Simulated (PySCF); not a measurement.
**Run report: Pt⁻, atomic calculation**

Pt⁻, configuration 1s2 2s2 2p6 3s2 3p6 3d10 4s2 4p6 4d10 4f14 5s2 5p6 5d9 6s2, multiplicity 2. Computed at this level: unrestricted BP86, def2-TZVPPD with ECP60, scalar-relativistic core potential (PySCF).

**Input file**
```python
from pyscf import gto, scf, dft, mp, cc
mol = gto.M(atom="Pt 0 0 0", charge=-1, spin=1, symmetry="D2h",
            basis="def2-TZVPPD",
            ecp="def2-TZVPPD")
mf = dft.UKS(mol, xc="B88,P86")
mf.irrep_nelec = {'Ag': (4, 3), 'B1g': (1, 1), 'B2g': (1, 1), 'B3g': (1, 1), 'B1u': (1, 1), 'B2u': (1, 1), 'B3u': (1, 1)}
mf.kernel()
```

The script is an equivalent of what the driver set up; the driver started from orbitals of its own, so the log can be shorter than this script's would be, and it computed the properties (radii, ⟨L²⟩, response) afterwards. It held the occupations shell by shell, which the script's counts by irreducible representation don't always enforce.

Hardware: 1 CPU thread, shared host.

**Output (extracts)**
```
damping factor = 0
level_shift factor = 0
DIIS = <class 'pyscf.scf.diis.CDIIS'>
diis_start_cycle = 1
diis_space = 10
diis_damp = 0
SCF conv_tol = 1e-09
SCF conv_tol_grad = None
number electrons alpha = 10  beta = 9
XC functionals = B88,P86
    A. D. Becke.,  Phys. Rev. A 38, 3098 (1988)
    J. P. Perdew.,  Phys. Rev. B 33, 8822 (1986)
cycle= 1 E= -119.474815271893  delta_E= -0.0174  |g|= 0.107  |ddm|= 0.651
cycle= 2 E= -119.463377847834  delta_E= 0.0114  |g|= 0.197  |ddm|= 0.358
cycle= 3 E= -119.479537322839  delta_E= -0.0162  |g|= 0.00498  |ddm|= 0.238
cycle= 4 E= -119.479543809638  delta_E= -6.49e-06  |g|= 0.000182  |ddm|= 0.00525
cycle= 5 E= -119.479543829582  delta_E= -1.99e-08  |g|= 3.01e-05  |ddm|= 0.000435
cycle= 6 E= -119.479543830201  delta_E= -6.19e-10  |g|= 1.47e-05  |ddm|= 0.000111
converged SCF energy = -119.479543830201  <S^2> = 0.7520875  2S+1 = 2.0020864
```

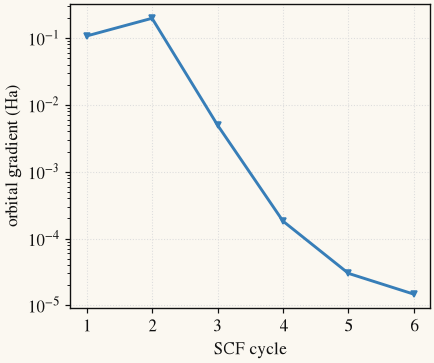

Figure 1. Convergence: orbital gradient against the SCF cycle. The residual falls almost steadily, with no more than small rises or pauses. It goes from 0.11 to 1.5×10⁻⁵ in 6 steps.

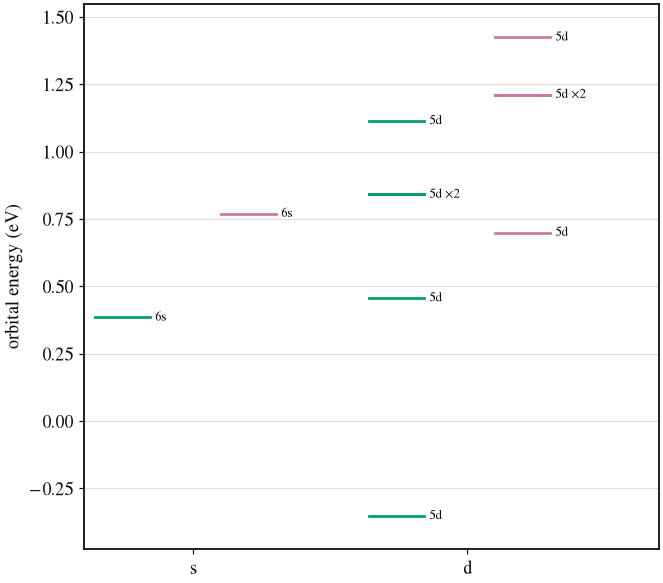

Figure 2. Orbital energies of the mean field, from the top down to −0.352 eV, by angular momentum, α spin at the left of each column and β at the right; ×n counts the orbitals under one label. Empty levels that the record names by l alone aren't drawn. The highest filled orbital is 5d β at 1.42 eV, the lowest empty one d β at 1.34 eV. A filled level above zero isn't a property of the atom (see the remarks).

**Summary**

- outcome: converged; a filled orbital lies above zero
- total energy (valence electrons, under a core potential): −119.479544 hartree
- ⟨S²⟩: 0.752
- ⟨L²⟩: 6.02
- SCF iterations: 6
- CPU time: 0.85 s (integrals apart)

**Remarks**

The highest filled orbital (5d, 1.42 eV) lies above zero. That is common for anions, where the functional's self-interaction leaves the outer electrons unbound; only the finite basis holds them, so such levels depend on it. The driver held the occupations shell by shell, and empty d levels lie below the filled 5d.
